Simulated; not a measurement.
# CaCl3: structure types compared, part 2 of 4

2 trial structures of CaCl3 are relaxed, then compared.

DFT PBE, scalar-relativistic, plane waves, PAW.

### Step 4. The relaxation (candidate A)

input.yaml

```yaml
crystal:
  lattice:
    - [3.7072718487, 2.1403943998, 6.7055527688]
    - [-3.7072718487, 2.1403943998, 6.7055527688]
    - [0.0, -4.2807887996, 6.7055527688]
  atoms:
    - { symbol: Ca, position: [0.0, 0.0, 0.0] }
    - { symbol: Ca, position: [0.5, 0.5, 0.5] }
    - { symbol: Cl, position: [0.7456775298, 0.7543224702, 0.25] }
    - { symbol: Cl, position: [0.25, 0.7456775298, 0.7543224702] }
    - { symbol: Cl, position: [0.7543224702, 0.25, 0.7456775298] }
    - { symbol: Cl, position: [0.2543224702, 0.2456775298, 0.75] }
    - { symbol: Cl, position: [0.75, 0.2543224702, 0.2456775298] }
    - { symbol: Cl, position: [0.2456775298, 0.75, 0.2543224702] }
basis:
  ecutwfc: 420
kpoints:
  mp_grid: { grid: [6, 6, 6] }
hamiltonian:
  xc: pbe
scf:
  occupations: { method: gaussian, width: 0.1 }
output:
  forces: true
  stress: true
  eigenvalues: true
relax:
  adjacent_minimum: "off"
  f_tol: 0.01
  max_steps: 80
  cell: { stress_tol: 0.05 }
```

Command:

```sh
> dft run input.yaml --threads 1 --pin off --max-ram 2560MiB --backend cpu --events-out ev --progress --plain --runs-dir out
```

Log:

```text
Warning: RAYON_NUM_THREADS=1 ignored (pool sized by the plan → 1); use --threads N
Engine: dft, aarch64-unknown-linux-gnu
Pseudopotentials: kind: paw
Pseudopotential: Ca, paw, valence charge 10, recommended cutoff 420 eV (normal), Ca.paw
Pseudopotential: Cl, paw, valence charge 7, recommended cutoff 420 eV (normal), Cl.paw
Functional definition: PBE
  parameter kappa = 0.804
  parameter beta = 0.06672455060314922
  exchange = pbe_x(kappa = kappa, mu = beta*pi^2/3)
  correlation = pbe_c(beta = beta)
Crystal: 8 atoms, lattice volume = 319.252 Å³
Basis set: ecut = 420 eV, 6239 PW (Γ), exchange–correlation on 108×108×108 points (8 copies of the dense FFT grid, shifted against one another)
Bands: 39, of which v1, the nominal top of the filled ones, is band 31 counted from 1 (30 counted from 0)
Symmetry: 12 space group operations
Space group: R-3c (ITA 167), of the structure as read, at distance tolerance 6.8e-5 Å
k-points: 32 of 216
Non-local potential: Ca, projectors of the file, l = 0: 3, l = 1: 2, l = 2: 2
Non-local potential: Cl, projectors of the file, l = 0: 2, l = 1: 2, l = 2: 2
PAW form: soft (Blöchl's): semilocal exchange-correlation on the pseudo side does not see the compensation charge
PAW one-centre angular grid: Ca, 110 points (default); XC on 64 Gauss nodes
PAW one-centre angular grid: Cl, 110 points (default); XC on 64 Gauss nodes
Initial density: superposition of atomic densities (neutral atoms: chi_scale 0, normalization atom), corrected by the library's trained network
Initial wavefunctions: pseudopotential atomic-orbital guess
Functional: x = pbe(κ = 0.804, μ = 0.2195149727645171), c = pbe(β = 0.06672455060314922)
SCF iter   1: F=—  HF=-10122.667354 eV  |F-HF|=—  |Δ(HF+E_count)|=         —  Δρ=1.29e-3  dr2=5.35e-3  ethr=1.77e-3  ⟨swp⟩=9.2  Hψ=6462  notcnv=0  defer=39
preconditioner: auto → LDOS  [metal: Δε(μ)=0.015 eV  Ē_g=9.965 eV  σ=0.100 eV  W_gap=0.08  n_scr=58 (ndim 8)  ℏωp=14.1 eV  f_vac=0.283  D(μ)=17.08/eV (n_scr^D=168)  β→1.0]
SCF iter   2: F=—  HF=-10122.671150 eV  |F-HF|=—  |Δ(HF+E_count)|=   3.80e-3  Δρ=8.00e-4  dr2=2.86e-3  ethr=8.64e-6  ⟨swp⟩=2.0  Hψ=2677  notcnv=0  defer=77
SCF iter   3: F=—  HF=-10122.670042 eV  |F-HF|=—  |Δ(HF+E_count)|=   1.11e-3  Δρ=2.37e-4  dr2=2.12e-4  ethr=4.61e-6  ⟨swp⟩=2.0  Hψ=2098  notcnv=0  defer=77
SCF iter   4: F=—  HF=-10122.669983 eV  |F-HF|=—  |Δ(HF+E_count)|=   5.89e-5  Δρ=7.76e-5  dr2=1.40e-5  ethr=3.43e-7  ⟨swp⟩=2.2  Hψ=2038  notcnv=0  defer=77
SCF iter   5: F=—  HF=-10122.669877 eV  |F-HF|=—  |Δ(HF+E_count)|=   1.06e-4  Δρ=2.30e-5  dr2=1.43e-6  ethr=2.27e-8  ⟨swp⟩=2.4  Hψ=2193  notcnv=0  defer=70
SCF iter   6: F=—  HF=-10122.669878 eV  |F-HF|=—  |Δ(HF+E_count)|=   1.82e-7  Δρ=1.45e-5  dr2=4.21e-7  ethr=2.30e-9  ⟨swp⟩=2.2  Hψ=1958  notcnv=0  defer=70
SCF iter   7: F=-10122.669877 eV  HF=-10122.669877 eV  |F-HF|=5.62e-9  |Δ(HF+E_count)|=   8.20e-8  Δρ=1.66e-6  dr2=5.13e-9  ethr=1.61e-10  ⟨swp⟩=9.9  Hψ=5562  notcnv=0
SCF 1 converged in 7 iterations: F = -10122.669877 eV  dr2 = 5.13e-9
relax step   1: F+E_penalty+E_count = -10122.66987745 eV  Δ(F+E_penalty+E_count) = +0.000e0 eV  max|allowed force component| = 1.974e-3 eV/Å  Δτ_max = 0.0000 Å  P = -0.033 GPa  Ω = 319.252 Å³  (7 SCF iters, dr2 threshold 1.00e-7 eV, accepted)
Crystal: 8 atoms, lattice volume = 318.695 Å³
Initial density: handed on by an earlier stage of this run
Initial wavefunctions: those handed on with the density
iter 1 solved again at ethr=4.12e-7 eV; its pass at ethr=3.10e-3 eV (dr2=2.56e-4 eV) is discarded
SCF iter   1: F=—  HF=-10122.670950 eV  |F-HF|=—  |Δ(HF+E_count)|=         —  Δρ=1.85e-4  dr2=8.60e-5  ethr=4.12e-7  ⟨swp⟩=3.0  Hψ=6378  notcnv=0
preconditioner: auto → LDOS  [metal: Δε(μ)=0.013 eV  Ē_g=9.936 eV  σ=0.100 eV  W_gap=0.07  n_scr=58 (ndim 8)  ℏωp=14.1 eV  f_vac=0.280  D(μ)=17.38/eV (n_scr^D=168)  β→1.0]
SCF iter   2: F=—  HF=-10122.670938 eV  |F-HF|=—  |Δ(HF+E_count)|=   1.20e-5  Δρ=8.11e-5  dr2=1.62e-5  ethr=1.39e-7  ⟨swp⟩=2.0  Hψ=2200  notcnv=0
SCF iter   3: F=—  HF=-10122.670920 eV  |F-HF|=—  |Δ(HF+E_count)|=   1.84e-5  Δρ=2.16e-5  dr2=1.05e-6  ethr=2.62e-8  ⟨swp⟩=2.1  Hψ=2057  notcnv=0
SCF iter   4: F=—  HF=-10122.670836 eV  |F-HF|=—  |Δ(HF+E_count)|=   8.36e-5  Δρ=4.15e-6  dr2=5.29e-8  ethr=1.69e-9  ⟨swp⟩=2.3  Hψ=2119  notcnv=0
SCF iter   5: F=-10122.670836 eV  HF=-10122.670836 eV  |F-HF|=1.84e-9  |Δ(HF+E_count)|=   3.42e-8  Δρ=1.67e-6  dr2=7.06e-9  ethr=2.40e-11  ⟨swp⟩=5.7  Hψ=4990  notcnv=0
SCF 2 converged in 5 iterations: F = -10122.670836 eV  dr2 = 7.06e-9
relax step   2: F+E_penalty+E_count = -10122.67083597 eV  Δ(F+E_penalty+E_count) = -9.585e-4 eV  max|allowed force component| = 1.710e-3 eV/Å  Δτ_max = 0.0023 Å  P = -0.011 GPa  Ω = 318.695 Å³  energy of the carried Pulay correction = +7.016e-6 eV  (5 SCF iters, dr2 threshold 1.49e-8 eV, accepted)
Crystal: 8 atoms, lattice volume = 311.758 Å³
Basis set: ecut = 420 eV, 6107 PW (Γ), exchange–correlation on 108×108×108 points (8 copies of the dense FFT grid, shifted against one another)
iter 1 solved again at ethr=3.29e-5 eV; its pass at ethr=3.10e-3 eV (dr2=2.04e-2 eV) is discarded
SCF iter   1: F=—  HF=-10122.686396 eV  |F-HF|=—  |Δ(HF+E_count)|=         —  Δρ=3.25e-3  dr2=2.04e-2  ethr=3.29e-5  ⟨swp⟩=2.1  Hψ=7515  notcnv=0
preconditioner: auto → LDOS  [metal: Δε(μ)=0.001 eV  Ē_g=9.894 eV  σ=0.100 eV  W_gap=0.01  n_scr=52 (ndim 8)  ℏωp=14.3 eV  f_vac=0.271  D(μ)=19.59/eV (n_scr^D=192)  β→1.0]
SCF iter   2: F=—  HF=-10122.687583 eV  |F-HF|=—  |Δ(HF+E_count)|=   1.19e-3  Δρ=1.59e-3  dr2=4.99e-3  ethr=3.29e-5  ⟨swp⟩=2.1  Hψ=2489  notcnv=0
SCF iter   3: F=—  HF=-10122.686217 eV  |F-HF|=—  |Δ(HF+E_count)|=   1.37e-3  Δρ=4.04e-4  dr2=3.12e-4  ethr=8.05e-6  ⟨swp⟩=2.9  Hψ=2485  notcnv=0
SCF iter   4: F=—  HF=-10122.686224 eV  |F-HF|=—  |Δ(HF+E_count)|=   6.13e-6  Δρ=6.86e-5  dr2=1.36e-5  ethr=5.03e-7  ⟨swp⟩=2.0  Hψ=1991  notcnv=0
SCF iter   5: F=—  HF=-10122.686140 eV  |F-HF|=—  |Δ(HF+E_count)|=   8.34e-5  Δρ=2.08e-5  dr2=1.08e-6  ethr=2.20e-8  ⟨swp⟩=2.0  Hψ=1920  notcnv=0
SCF iter   6: F=—  HF=-10122.686140 eV  |F-HF|=—  |Δ(HF+E_count)|=   3.46e-7  Δρ=4.28e-6  dr2=5.11e-8  ethr=1.75e-9  ⟨swp⟩=2.0  Hψ=1936  notcnv=0
SCF iter   7: F=-10122.686140 eV  HF=-10122.686140 eV  |F-HF|=5.82e-9  |Δ(HF+E_count)|=   5.88e-8  Δρ=9.71e-7  dr2=1.77e-9  ethr=2.75e-11  ⟨swp⟩=6.6  Hψ=5059  notcnv=0
SCF 3 converged in 7 iterations: F = -10122.686140 eV  dr2 = 1.77e-9
relax step   3: F+E_penalty+E_count = -10122.68614049 eV  Δ(F+E_penalty+E_count) = -1.530e-2 eV  max|allowed force component| = 9.183e-6 eV/Å  Δτ_max = 0.0285 Å  P = +0.141 GPa  Ω = 311.758 Å³  energy of the carried Pulay correction = +9.605e-5 eV  (7 SCF iters, dr2 threshold 1.70e-8 eV, accepted)
[... 11 lines left out ...]
relax step   4: F+E_penalty+E_count = -10122.68580931 eV  Δ(F+E_penalty+E_count) = +3.312e-4 eV  max|allowed force component| = 6.526e-4 eV/Å  Δτ_max = 0.0250 Å  P = +0.130 GPa  Ω = 306.015 Å³  energy of the carried Pulay correction = +1.715e-4 eV  (6 SCF iters, dr2 threshold 1.54e-7 eV, rejected (line search))
[... 14 lines left out ...]
relax step   5: F+E_penalty+E_count = -10122.68975855 eV  Δ(F+E_penalty+E_count) = -3.618e-3 eV  max|allowed force component| = 7.611e-6 eV/Å  Δτ_max = 0.0006 Å  P = +0.010 GPa  Ω = 312.190 Å³  energy of the carried Pulay correction = +9.125e-5 eV  (9 SCF iters, accepted)
[... 11 lines left out ...]
relax step   6: F+E_penalty+E_count = -10122.69038955 eV  Δ(F+E_penalty+E_count) = -6.310e-4 eV  max|allowed force component| = 3.157e-6 eV/Å  Δτ_max = 0.0001 Å  P = -0.025 GPa  Ω = 311.260 Å³  energy of the carried Pulay correction = +1.036e-4 eV  (6 SCF iters, dr2 threshold 6.54e-9 eV, accepted)
[... 11 lines left out ...]
relax step   7: F+E_penalty+E_count = -10122.69043294 eV  Δ(F+E_penalty+E_count) = -4.339e-5 eV  max|allowed force component| = 2.857e-6 eV/Å  Δτ_max = 0.0000 Å  P = -0.005 GPa  Ω = 311.179 Å³  energy of the carried Pulay correction = +1.045e-4 eV  (6 SCF iters, accepted)
Basis set: ecut = 420 eV, 6043 PW (Γ), exchange–correlation on 120×120×120 points (8 copies of the dense FFT grid, shifted against one another)
Initial wavefunctions: pseudopotential atomic-orbital guess (no wavefunctions were taken with the density)
iter 1 solved again at ethr=9.04e-7 eV; its pass at ethr=3.10e-3 eV (dr2=5.61e-4 eV) is discarded
SCF iter   1: F=—  HF=-10122.690833 eV  |F-HF|=—  |Δ(HF+E_count)|=         —  Δρ=4.69e-5  dr2=6.80e-7  ethr=9.04e-7  ⟨swp⟩=3.3  Hψ=9595  notcnv=0
eigensolver tolerance schedule: the retry pair's looser diagonalisation over-reported the residual by 823.85 of it (diagonalisation noise at 0.32 of the residual, at the tolerance the schedule requests for it); recorded, not acted on — ethr = c·dr2/N_el stays at c = 1.0e-1
preconditioner: auto → LDOS  [metal: Δε(μ)=0.000 eV  Ē_g=9.968 eV  σ=0.100 eV  W_gap=0.00  n_scr=52 (ndim 8)  ℏωp=14.3 eV  f_vac=0.279  D(μ)=19.91/eV (n_scr^D=210)  β→1.0]
SCF iter   2: F=—  HF=-10122.690690 eV  |F-HF|=—  |Δ(HF+E_count)|=   1.43e-4  Δρ=2.62e-6  dr2=9.22e-9  ethr=1.10e-9  ⟨swp⟩=2.9  Hψ=2453  notcnv=0
SCF iter   3: F=—  HF=-10122.690690 eV  |F-HF|=—  |Δ(HF+E_count)|=   7.20e-9  Δρ=9.35e-7  dr2=1.72e-9  ethr=1.49e-11  ⟨swp⟩=2.0  Hψ=2257  notcnv=0
SCF iter   4: F=—  HF=-10122.690690 eV  |F-HF|=—  |Δ(HF+E_count)|=  4.09e-10  Δρ=2.18e-7  dr2=8.17e-11  ethr=1.00e-12  ⟨swp⟩=6.4  Hψ=5840  notcnv=0
SCF iter   5: F=-10122.690690 eV  HF=-10122.690690 eV  |F-HF|=9.09e-12  |Δ(HF+E_count)|=  5.82e-11  Δρ=3.73e-8  dr2=2.41e-12  ethr=1.00e-12  ⟨swp⟩=4.0  Hψ=3883  notcnv=0
SCF 8 converged in 5 iterations: F = -10122.690690 eV  dr2 = 2.41e-12
relax step   8: F+E_penalty+E_count = -10122.69068993 eV  Δ(F+E_penalty+E_count) = -2.570e-4 eV  max|allowed force component| = 2.859e-6 eV/Å  Δτ_max = 0.0000 Å  P = -0.003 GPa  Ω = 311.179 Å³  stress off target by 5.58e-3 GPa  SCF on the basis re-selected at this cell (its energy is not comparable with the rows above)  (5 SCF iters)
basis re-selected at this cell: Δ(F+E_penalty+E_count) = -2.570e-4 eV, ΔP = +0.002 GPa vs the last step (what re-selecting the basis moved, of the pressure what is left beyond the Pulay correction that the steps carried, after the strain that the cell walked since its last selection, with what the two solves' SCF thresholds leave and, on support functions, any second-order correction that the steps lacked; it is no measure of the basis error at this ecutwfc). The dense FFT grid was sized anew with the basis: this SCF ran on 60×60×60 points, the steps before it on 54×54×54, so part of this shift can come from that change (see relax.cell in the input reference). This SCF's stress stands 5.58e-3 GPa from its target on what of the cell is left free (relax.cell.stress_tol is 5.00e-2 GPa) and its largest allowed force component is 2.86e-6 eV/Å (relax.f_tol is 1.00e-2 eV/Å): within both
SCF converged after 5 iterations
Free energy (F): -10122.690690 eV
Harris-Foulkes:  -10122.690690 eV  (|F-HF|=9.09e-12)
Internal energy: -10122.591142 eV  (E = F + TS)
E sigma→0 (E₀):  -10122.640916 eV
Entropy (-TS):   -0.099548 eV (-12.444 meV/atom)
Fermi energy:    -1.291827 eV
--- Per-component energies (eV) ---
  E_band       = -655.544920
  E_kinetic    = 1516.718691
  E_local      = -4470.124634  (includes V_loc(G=0)·N_el)
  E_nonlocal   = 297.830518
  E_hartree    = 1589.497702
  E_xc         = -913.763452
  E_vxc        = -1069.447809  (∫ρ·V_xc dr)
  E_paw        = -5671.782404  (= ΣΔE_a)
  E_vpaw       = -109.517574  (= ΣTr[D̂ρ^β])
  E_aug_tail   = 0.000532  (compensation charges beyond the density's cutoff)
  E_ewald      = -2470.968096
  E_smearing   = -0.099548  (= −TS)
  E_closure    = -0.000000  (closes the sum)
  Σ components = -10122.690690   (vs F -10122.690690, Δ=0.00e0)
--- Forces (eV/Å), atoms counted from 1 ---
  atom   1  Ca     0.00000000     0.00000000     0.00000000
  atom   2  Ca     0.00000000     0.00000000     0.00000000
  atom   3  Cl     0.00000286     0.00000000     0.00000000
  atom   4  Cl    -0.00000143     0.00000248    -0.00000000
  atom   5  Cl    -0.00000143    -0.00000248    -0.00000000
  atom   6  Cl    -0.00000286     0.00000000    -0.00000000
  atom   7  Cl     0.00000143    -0.00000248     0.00000000
  atom   8  Cl     0.00000143     0.00000248     0.00000000
  max |Σ_I F_I| component: 2.54e-21 eV/Å
--- Stress (GPa, compression-positive) ---
       -0.005577      -0.000000       0.000000
       -0.000000      -0.005577       0.000000
        0.000000       0.000000       0.001384
  P = ⅓ Tr σ = -0.0033 GPa (-0.033 kbar)
--- Band table (eV; the first three rows and the last of 32) ---
  k-point 0: bands = ["-39.6913", "-39.6908", "-20.7543", "-20.7543", "-20.7513", "-20.7300", "-20.7300", "-20.7107", "-14.3534", "-14.0879", "-13.9516", "-13.9516", "-13.8673", "-13.8673", "-4.0797", "-3.3400", "-2.9109", "-2.9064", "-2.9064", "-2.7828", "-2.7828", "-2.5808", "-2.5808", "-2.0327", "-2.0327", "-2.0026", "-1.3769", "-1.2793", "-1.2793", "-1.2031", "-1.1819", "-1.1819", "4.1445", "4.5571", "4.5571", "5.1074", "5.4927", "5.4927", "5.9697"]
  k-point 1: bands = ["-39.6912", "-39.6908", "-20.7528", "-20.7527", "-20.7486", "-20.7317", "-20.7317", "-20.7134", "-14.3247", "-14.0827", "-13.9597", "-13.9462", "-13.8988", "-13.8732", "-3.9765", "-3.2897", "-2.8941", "-2.8468", "-2.8447", "-2.8185", "-2.7509", "-2.5655", "-2.5507", "-2.0931", "-2.0101", "-2.0098", "-1.4736", "-1.4624", "-1.3025", "-1.2980", "-1.2838", "-1.2007", "4.2726", "4.6348", "4.6614", "5.3352", "5.5979", "5.6034", "5.8116"]
  k-point 2: bands = ["-39.6911", "-39.6909", "-20.7484", "-20.7483", "-20.7412", "-20.7363", "-20.7362", "-20.7208", "-14.2455", "-14.0779", "-13.9803", "-13.9734", "-13.9313", "-13.8891", "-3.7038", "-3.2219", "-2.8876", "-2.8679", "-2.7197", "-2.6873", "-2.6589", "-2.5138", "-2.4230", "-2.2560", "-1.9876", "-1.9293", "-1.8815", "-1.7633", "-1.5738", "-1.4953", "-1.3031", "-1.2383", "4.6120", "4.8492", "4.9288", "5.4629", "5.5937", "5.6112", "5.8560"]
  k-point 31: bands = ["-39.6910", "-39.6910", "-20.7422", "-20.7422", "-20.7422", "-20.7422", "-20.7312", "-20.7312", "-14.2232", "-14.2232", "-13.9096", "-13.9096", "-13.9096", "-13.9096", "-3.6844", "-3.6844", "-2.8279", "-2.8279", "-2.8279", "-2.8279", "-2.5522", "-2.5522", "-2.3160", "-2.3160", "-2.3160", "-2.3160", "-1.2917", "-1.2917", "-1.2774", "-1.2774", "-1.2774", "-1.2774", "5.0879", "5.0879", "5.2191", "5.2191", "5.2191", "5.2191", "6.0193"]
--- Relaxed structure (7 steps of the walk, 6 accepted, 1 SCFs on fresh bases) ---
  F+E_penalty+E_count = -10122.69068993 eV   max|allowed force component| = 2.859e-6 eV/Å   (the final SCF, on the basis selected at the relaxed cell)
  cell:  # Å, volume = 311.1794 Å³
    - [3.524160366939077, 2.034674936519686, 7.2328415919188656]
    - [-3.524160366939077, 2.034674936519686, 7.2328415919188656]
    - [-3.535076458196628e-33, -4.069349873039372, 7.2328415919188656]
  atoms:
    - { symbol: Ca, position: [2.092003893849423e-20, 4.926524373686622e-21, -2.5846563312180898e-20] }
    - { symbol: Ca, position: [0.49999999999999994, 0.49999999999999994, 0.49999999999999994] }
    - { symbol: Cl, position: [0.7499416858717477, 0.7500583141282522, 0.24999999999999994] }
    - { symbol: Cl, position: [0.25000000000000006, 0.7499416858717478, 0.7500583141282523] }
    - { symbol: Cl, position: [0.7500583141282523, 0.25, 0.7499416858717478] }
    - { symbol: Cl, position: [0.2500583141282522, 0.24994168587174775, 0.75] }
    - { symbol: Cl, position: [0.75, 0.2500583141282522, 0.2499416858717477] }
    - { symbol: Cl, position: [0.2499416858717477, 0.75, 0.2500583141282522] }
```

It took 2.8 min on 1 thread of Arm Neoverse V2, shared host; peak memory 0.69 GiB.

Step by step:

| step | energy from step 1 (eV/cell) | largest force component (eV/Å) | pressure (GPa) | volume (Å³) |
| --- | --- | --- | --- | --- |
| 1 | 0.0000 | 0.0020 | -0.03 | 319.25 |
| 2 | -0.0010 | 0.0017 | -0.01 | 318.70 |
| 3 | -0.0163 | 0.0000 | 0.14 | 311.76 |
| 4 | -0.0159 | 0.0007 | 0.13 | 306.01 |
| 5 | -0.0199 | 0.0000 | 0.01 | 312.19 |
| 6 | -0.0205 | 0.0000 | -0.02 | 311.26 |
| 7 | -0.0206 | 0.0000 | -0.01 | 311.18 |
| 8 | -0.0208 | 0.0000 | 0.00 | 311.18 |

Step 1 is the start. Step 8 repeats the geometry before it on a plane-wave basis chosen anew for that cell, so its energy need not be comparable with the rows above. Step 4 was tried and not accepted.

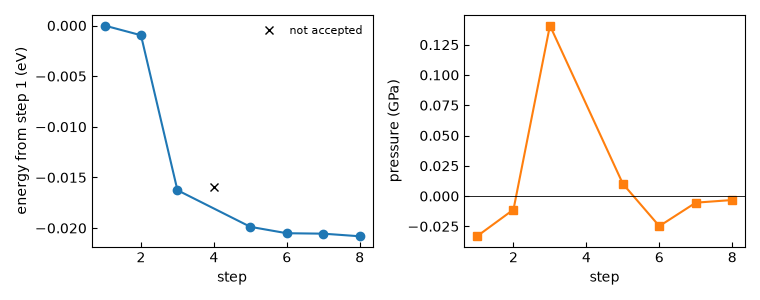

Energy and pressure along the relaxation.

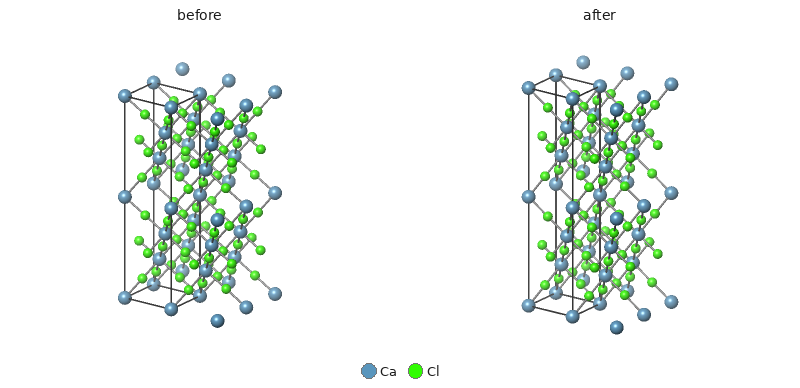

The structure before (left) and after (right) the relaxation, drawn at the same scale.

Lengths and angles in the start's conventional setting:

|  | before | after | change |
| --- | --- | --- | --- |
| a (Å) | 7.415 | 7.048 | -4.9 % |
| b (Å) | 7.415 | 7.048 | -4.9 % |
| c (Å) | 20.117 | 21.699 | +7.9 % |
| volume (Å³/atom) | 39.91 | 38.90 | -2.5 % |
| shortest distance (Å) | 2.719 | 2.722 | +0.1 % |
| space group (0.01 Å) | R-3c | R-3m | changed |

### Step 5. Changing settings: basis.precision f64, lower_state_search off, eigensolver.kind davidson

input.yaml

```yaml
crystal:
  lattice:
    - [3.5241603669, 2.0346749365, 7.2328415919]
    - [-3.5241603669, 2.0346749365, 7.2328415919]
    - [0.0, -4.069349873, 7.2328415919]
  atoms:
    - { symbol: Ca, position: [0.0, 0.0, 0.0] }
    - { symbol: Ca, position: [0.5, 0.5, 0.5] }
    - { symbol: Cl, position: [0.7499416859, 0.7500583141, 0.25] }
    - { symbol: Cl, position: [0.25, 0.7499416859, 0.7500583141] }
    - { symbol: Cl, position: [0.7500583141, 0.25, 0.7499416859] }
    - { symbol: Cl, position: [0.2500583141, 0.2499416859, 0.75] }
    - { symbol: Cl, position: [0.75, 0.2500583141, 0.2499416859] }
    - { symbol: Cl, position: [0.2499416859, 0.75, 0.2500583141] }
basis:
  ecutwfc: 420
  precision: f64
kpoints:
  mp_grid: { grid: [6, 6, 6] }
hamiltonian:
  xc: pbe
scf:
  occupations: { method: gaussian, width: 0.1 }
  lower_state_search: "off"
  eigensolver: { kind: davidson }
output:
  forces: true
  eigenvalues: true
  stress: true
```

Command:

```sh
> dft run input.yaml --threads 1 --pin off --max-ram 2560MiB --backend cpu --events-out ev --progress --plain --runs-dir out
```

Log (excerpt; [...] marks lines left out):

```text
Warning: RAYON_NUM_THREADS=1 ignored (pool sized by the plan → 1); use --threads N
[...]
[... 4 set-up lines as earlier in the session ...]
[...]
Crystal: 8 atoms, lattice volume = 311.179 Å³
[...]
  atom   5  Cl    -0.00000141    -0.00000244    -0.00000000
  atom   6  Cl    -0.00000282     0.00000000    -0.00000000
  atom   7  Cl     0.00000141    -0.00000244    -0.00000000
  atom   8  Cl     0.00000141     0.00000244     0.00000000
[...]
--- Stress (GPa, compression-positive) ---
       -0.005625      -0.000000       0.000000
       -0.000000      -0.005625       0.000000
        0.000000       0.000000       0.001354
  P = ⅓ Tr σ = -0.0033 GPa (-0.033 kbar)
--- Band table (eV; the first three rows and the last of 32) ---
[...]
```

Wall time 28 s (1 thread of Arm Neoverse V2, shared host); peak memory 0.64 GiB.

```csv
run,ending,energy change,pressure (GPa),gap (eV),force (eV/Å),cycles,time
step 4,converged,0,0.0,0.00,0.00,-,2.8 min
variant,converged,0.0 meV/atom,0.0,0.00,0.00,6,28 s
```

The changed input (arithmetic precision, search for lower states and solver) leaves the energy the same to the digits printed.

### Step 6. Candidate B: BiF3 (D0_3) type (Fm-3m, No. 225)

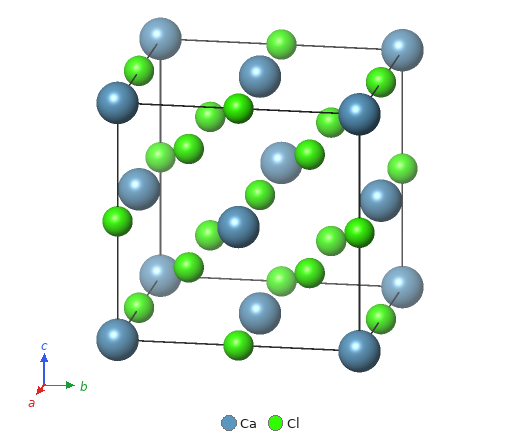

The start of candidate B, seen slightly off an axis (calcium blue, chlorine green); 1×1×1 cells, with atoms on the faces drawn twice.

```cif
data_structure
_symmetry_space_group_name_H-M 'P 1'
_symmetry_Int_Tables_number 1
_cell_length_a 5.5517
_cell_length_b 5.5517
_cell_length_c 5.5517
_cell_angle_alpha 60.000
_cell_angle_beta 60.000
_cell_angle_gamma 60.000
_cell_volume 120.99
loop_
_atom_site_label
_atom_site_type_symbol
_atom_site_fract_x
_atom_site_fract_y
_atom_site_fract_z
_atom_site_occupancy
Ca1 Ca 0.00000 0.00000 0.00000 1
Cl1 Cl 0.50000 0.50000 0.50000 1
Cl2 Cl 0.25000 0.25000 0.25000 1
Cl3 Cl 0.75000 0.75000 0.75000 1
```

[end of part 2 of 4]
